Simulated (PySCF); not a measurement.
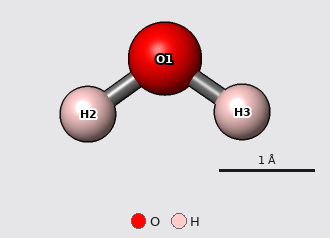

Figure 1. The input geometry of run A (ball-and-stick view, seen on its broad side; atoms are numbered from 1 in the order of the input). Bond lengths as drawn: H–O 1.00 Å.

**What a change does: single-point calculation on H2O**

System: H2O, charge +1, multiplicity 2.
Method of run A: UKS PBE-D4/def2-SVP (PySCF 2.14.0).

The geometry comes from this level: PBE0-D4/def2-TZVPP. Text and figures count atoms from 1; the logs count them from 0 in places.

**Input file, run A**
```python
import json, numpy as np
from pyscf import gto, scf, dft, mp, cc, lib
mol = gto.M(atom="""
O      0.001476     0.068554    -0.000430
H     -0.832159    -0.486153    -0.001324
H      0.803397    -0.531008     0.009622
""", basis='def2-SVP', charge=1, spin=1, verbose=3, max_memory=4000)
def mean_field(mol):
    mf = dft.UKS(mol, xc='pbe').density_fit()
    mf.grids.level = 3
    mf.disp = "d4"
    mf.conv_tol = 1e-9; mf.chkfile = None; mf.max_cycle = 100
    return mf
last = {}
def solved(mol):
    mf = mean_field(mol); mf.kernel(last.get('dm'))
    if not mf.converged: mf = mf.newton().run(mf.mo_coeff, mf.mo_occ).undo_soscf()
    for _ in range(2 if mol.verbose or not last else 0):   # follow an internal instability downhill
        mo, _, stable, _ = mf.stability(return_status=True)
        if stable: break
        mf.kernel(mf.make_rdm1(mo, mf.mo_occ))
        if not mf.converged: mf = mf.newton().run(mf.mo_coeff, mf.mo_occ).undo_soscf()
    assert mf.converged
    last['dm'] = mf.make_rdm1()
    return mf
out = {}
def energy(mol, gradient=False):
    mf = out['mf'] = solved(mol)
    e = mf.e_tot
    out.update(e=e, ref=mf.e_tot)
    if not gradient: return e
    return e, mf.nuc_grad_method().kernel()
print('Total energy: %.8f Eh' % energy(mol))
mf = out.pop('mf')
out['s2'] = mf.spin_square()[0]
out['dipole'] = mf.dip_moment(unit='Debye').tolist()
out['x'] = mol.atom_coords(unit='angstrom').tolist()
json.dump(out, open('result.json', 'w'))
```

Command:
```bash
OMP_NUM_THREADS=2 python input.py
```

Hardware: 2 threads of AMD EPYC (Zen 3), 189 GiB of memory available, shared host.

**Output (run A)**
```
WARN: HOMO -0.393489454719071 >= LUMO -0.393489454719071
converged SCF energy = -75.8234687939038  <S^2> = 0.7521596  2S+1 = 2.0021584
<class 'pyscf.df.df_jk.DFUKS'> wavefunction is stable in the internal stability analysis
Total energy: -75.82346879 Eh
WARN: System has nonzero charge 1; the dipole moment is origin-dependent.
Location of origin: [0. 0. 0.]
Dipole moment(X, Y, Z, Debye): -0.06805, -2.40573,  0.01964
```

The input of run B differs as follows (lines with − go, lines with + come):
```diff
-    mf = dft.UKS(mol, xc='pbe').density_fit()
+    mf = dft.UKS(mol, xc='pbe0').density_fit()
```

What does this change do to the results?

The total energies belong to different methods, so their difference says nothing on which is more stable or more accurate. The functional changes from PBE to PBE0.

**Output (run B)**
```
WARN: HOMO -0.423122554802756 >= LUMO -0.423122554802756
converged SCF energy = -75.8291569462664  <S^2> = 0.75279629  2S+1 = 2.0027943
<class 'pyscf.df.df_jk.DFUKS'> wavefunction is stable in the internal stability analysis
Total energy: -75.82915695 Eh
WARN: System has nonzero charge 1; the dipole moment is origin-dependent.
Location of origin: [0. 0. 0.]
Dipole moment(X, Y, Z, Debye): -0.06954, -2.45970,  0.02006
```

**The two runs side by side**

| quantity | run A | run B |
| --- | --- | --- |
| outcome | converged | converged |
| total energy (hartree) | −75.823469 | −75.829157 |
| ⟨S²⟩ | 0.752 | 0.753 |
| wall time (shared host) | 5.8 s | 5.2 s |
